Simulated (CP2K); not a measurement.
# SiNH3ClO (SMILES [NH][SiH](O)Cl) at PM3

What is the energy change on altering one bond length of SiNH3ClO at PM3? 

Program for the calculation: CP2K 2026.2.

2 further runs of the same task are left out: 2 that didn't finish. Runs told in other sessions of the task aren't counted.

## Step 1: The molecule

SiNH3ClO: 7 atoms, total charge 0, spin state doublet. SMILES: `[NH][SiH](O)Cl`. Geometry: relaxed at PBE0-D4/def2-TZVP. This is one conformer, not always the lowest.

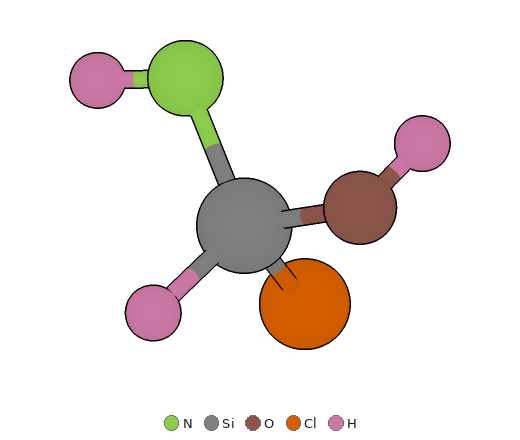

Viewed from a chosen angle; nitrogen green, silicon grey, oxygen brown, chlorine orange, hydrogen pink.

## Step 2: A single-point energy at PM3

mol.inp reads:

```
&GLOBAL
  PROJECT_NAME mol
  RUN_TYPE ENERGY
  PRINT_LEVEL MEDIUM
&END GLOBAL

&FORCE_EVAL
  METHOD QS
  &DFT
    CHARGE 0
    MULTIPLICITY 2
    UNRESTRICTED_KOHN_SHAM T
    &QS
      METHOD PM3
      EPS_DEFAULT 1.0E-10
      &SE
        &COULOMB
          CUTOFF [angstrom] 50
          RC_RANGE [angstrom] 0
        &END COULOMB
        &EXCHANGE
          CUTOFF [angstrom] 50
          RC_RANGE [angstrom] 0
        &END EXCHANGE
      &END SE
    &END QS
    &POISSON
      PERIODIC NONE
      POISSON_SOLVER ANALYTIC
    &END POISSON
    &SCF
      SCF_GUESS ATOMIC
      EPS_SCF 1.0E-07
      MAX_SCF 50
      &OT ON
        MINIMIZER DIIS
        PRECONDITIONER FULL_ALL
      &END OT
      &OUTER_SCF
        EPS_SCF 1.0E-07
        MAX_SCF 8
      &END OUTER_SCF
    &END SCF
    &PRINT
      &MOMENTS
        PERIODIC F
        REFERENCE COM
        MAX_MOMENT 1
      &END MOMENTS
      &MO_CUBES
        NLUMO 1
        NHOMO -1
        WRITE_CUBE F
      &END MO_CUBES
      &HIRSHFELD OFF
      &END HIRSHFELD
    &END PRINT
  &END DFT
  &SUBSYS
    &CELL
      ABC [angstrom] 19.3 19.3 18.6
      PERIODIC NONE
    &END CELL
    &COORD
      N     -0.309900     1.111500    -0.879100
      Si    -0.073900    -0.114300     0.330400
      O      1.465600    -0.630300     0.304800
      Cl    -1.390000    -1.593900    -0.221000
      H     -1.151500     1.677300    -0.756300
      H     -0.348600     0.280200     1.724700
      H      1.869600    -0.798400    -0.549200
    &END COORD
    &TOPOLOGY
      &CENTER_COORDINATES
      &END CENTER_COORDINATES
    &END TOPOLOGY
  &END SUBSYS
&END FORCE_EVAL
```

Command:

```console
OMP_NUM_THREADS=1 cp2k.psmp mol.inp > mol.out
```

The log of the run:

```text
CP2K| version string:                                       CP2K version 2026.2
[...]
 GLOBAL| Method name                                                        CP2K
[...]
 GLOBAL| Run type                                                         ENERGY
[...]
                             - Atoms:                                          7
[...]
                             - Spherical basis functions:                     19
[...]
 Number of electrons:                                                         13
[...]
     1 OT DIIS     0.15E+00    0.0     0.21072077       -28.5394910223 -2.85E+01
[...]
    23 OT DIIS     0.15E+00    0.0     0.00000009       -32.8329771544 -2.69E-12
  *** SCF run converged in    23 steps ***
  Core-core repulsion energy [eV]:                           1293.45042561297396
  Core Hamiltonian energy [eV]:                             -1409.85523806853848
  Two-electron integral energy [eV]:                        -1554.05186409096541
  Electronic energy [eV]:                                   -2186.88117011402119
  Total energy [eV]:                                         -893.43074450104723
  Atomic reference energy [eV]:                               889.37740217920430
  Heat of formation [kcal/mol]:                               -93.47230189771294
[...]
 SE_DIPOLE| Moment [Debye]         -0.32696888      -1.79950814      -0.61115479
 SE_DIPOLE| Derivative [a.u.]       0.00000000       0.00000000       0.00000000
 *** WARNING in qs_scf_post_se.F:140 :: Printing of MO cube files not ***
 *** implemented for Semi-Empirical method.                           ***
 ENERGY| Total FORCE_EVAL ( QS ) energy [hartree]            -32.832977154367860
[...]
```

Wall time 1 s (1 thread of Arm Neoverse V2, shared host).

## Step 3: The distorted shape at the same level

qs.inp reads:

```
&GLOBAL
    PROJECT_NAME qs
    RUN_TYPE ENERGY
    PRINT_LEVEL MEDIUM
&END GLOBAL

&FORCE_EVAL
    METHOD QS
    &DFT
        CHARGE 0
        MULTIPLICITY 2
        UKS T
        &QS
            METHOD PM3
            EPS_DEFAULT 1.0E-10
            &SE
                &COULOMB
                    CUTOFF [angstrom] 50
                    RC_RANGE [angstrom] 0
                &END COULOMB
                &EXCHANGE
                    CUTOFF [angstrom] 50
                    RC_RANGE [angstrom] 0
                &END EXCHANGE
            &END SE
        &END QS
        &POISSON
            PERIODIC NONE
            POISSON_SOLVER ANALYTIC
        &END POISSON
        &SCF
            SCF_GUESS ATOMIC
            EPS_SCF 1.0E-07
            MAX_SCF 50
            &OT ON
                MINIMIZER DIIS
                PRECONDITIONER FULL_ALL
            &END OT
            &OUTER_SCF
                EPS_SCF 1.0E-07
                MAX_SCF 8
            &END OUTER_SCF
        &END SCF
        &PRINT
            &MOMENTS
                PERIODIC F
                REFERENCE COM
                MAX_MOMENT 1
            &END MOMENTS
            &MO_CUBES
                NLUMO 1
                NHOMO -1
                WRITE_CUBE F
            &END MO_CUBES
            &HIRSHFELD OFF
            &END HIRSHFELD
        &END PRINT
    &END DFT
    &SUBSYS
        &CELL
            ABC [angstrom] 19.4 19.6 18.6
            PERIODIC NONE
        &END CELL
        &COORD
            N      0.110918     0.828588    -0.940503
            Si     0.346918    -0.397212     0.268997
            O      1.886418    -0.913212     0.243397
            Cl    -0.969182    -1.876812    -0.282403
            H     -1.151500     1.677300    -0.756300
            H      0.072218    -0.002712     1.663297
            H      2.290418    -1.081312    -0.610603
        &END COORD
        &TOPOLOGY
            &CENTER_COORDINATES
            &END CENTER_COORDINATES
        &END TOPOLOGY
    &END SUBSYS
&END FORCE_EVAL
```

Command:

```console
OMP_NUM_THREADS=1 cp2k.psmp -i qs.inp > qs.out 2>&1
```

The log of the run:

```text
CP2K| version string:                                       CP2K version 2026.2
[...]
 GLOBAL| Method name                                                        CP2K
[...]
 GLOBAL| Run type                                                         ENERGY
[...]
                             - Atoms:                                          7
[...]
                             - Spherical basis functions:                     19
[...]
 Number of electrons:                                                         13
[...]
     1 OT DIIS     0.15E+00    0.0     0.20832724       -28.6378077728 -2.86E+01
[...]
    23 OT DIIS     0.15E+00    0.0     0.00000009       -32.7503842262 -1.09E-12
  *** SCF run converged in    23 steps ***
  Core-core repulsion energy [eV]:                           1272.79542392849248
  Core Hamiltonian energy [eV]:                             -1405.13089355707643
  Two-electron integral energy [eV]:                        -1517.69561400309726
  Electronic energy [eV]:                                   -2163.97870055862541
  Total energy [eV]:                                         -891.18327663013270
  Atomic reference energy [eV]:                               889.37740217920430
  Heat of formation [kcal/mol]:                               -41.64445745352136
[...]
 SE_DIPOLE| Moment [Debye]         -0.30752952      -1.67539028      -0.74829512
 SE_DIPOLE| Derivative [a.u.]       0.00000000       0.00000000       0.00000000
 *** WARNING in qs_scf_post_se.F:140 :: Printing of MO cube files not ***
 *** implemented for Semi-Empirical method.                           ***
 ENERGY| Total FORCE_EVAL ( QS ) energy [hartree]            -32.750384226247704
[...]
```

Wall time 1.1 s (1 thread of Arm Neoverse V2, shared host).

## Step 4: Results

Level: PM3.

```
                                                         quantity           value
                                        first shape: total energy    -32.83298 Eh
                                       first shape: dipole moment          1.93 D
                                   first shape: heat of formation  -93.5 kcal/mol
                                    distorted shape: total energy    -32.75038 Eh
                                   distorted shape: dipole moment          1.86 D
                               distorted shape: heat of formation  -41.6 kcal/mol
energy change with the N1–H5 bond stretched from 1.022 to 1.532 Å        2.247 eV
```

With the N1–H5 bond stretched from 1.022 to 1.532 Å the energy rises by 2.25 eV (217 kJ/mol). The first shape isn't relaxed at this level, so the change isn't measured from a minimum.
